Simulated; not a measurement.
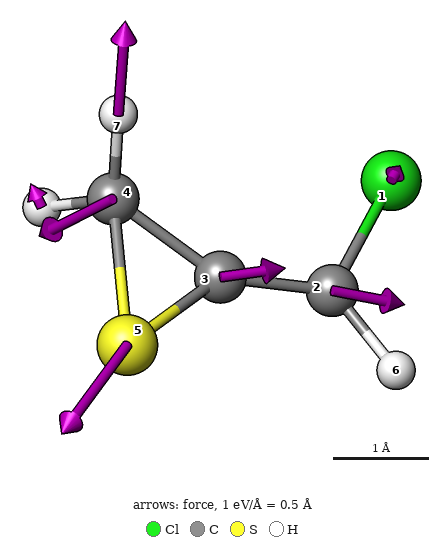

Starting geometry of C3H3ClS with the computed forces as purple arrows. A ball-and-stick model, seen from a free direction.

The run was meant to prepare an end point of a later path (hydrogen shift) calculation, from a guessed geometry; whether the relaxed structure still is that end point isn't judged here.

All numbers below come from RKS revPBE-D4/def2-SVP. Set-up: no spin polarisation; force threshold 0.02 eV/Å; at most 50 steps.

### What follows when this structure is relaxed?

It isn't relaxed: the largest force vector, on the S atom, is 3.27 eV/Å. The final displacements follow the starting forces only in part (cosine between the two patterns 0.69). After 5 geometry steps the energy has fallen by 0.311 eV. The largest force component goes from 2.5 to 0.012 eV/Å. The atom that moves furthest after the best rigid fit is the S atom (0.10 Å). Largest moves by element: S 0.10 Å, H 0.07 Å, C 0.07 Å, Cl 0.03 Å. Near-neighbour distances that change, for instance: C–S 1.664 → 1.750 Å, C–S 1.802 → 1.870 Å, C–H 1.046 → 1.105 Å, C–C 1.420 → 1.459 Å. Bond angles that change, for instance: C–C–H 112.6° → 119.1°, S–C–H 110.9° → 115.4°, H–C–H 118.9° → 115.2°. Cost: 3.8 s on 2 threads of AMD EPYC 9R45 96-Core Processor (Zen 5), on a shared host, peak memory 0.15 GiB.
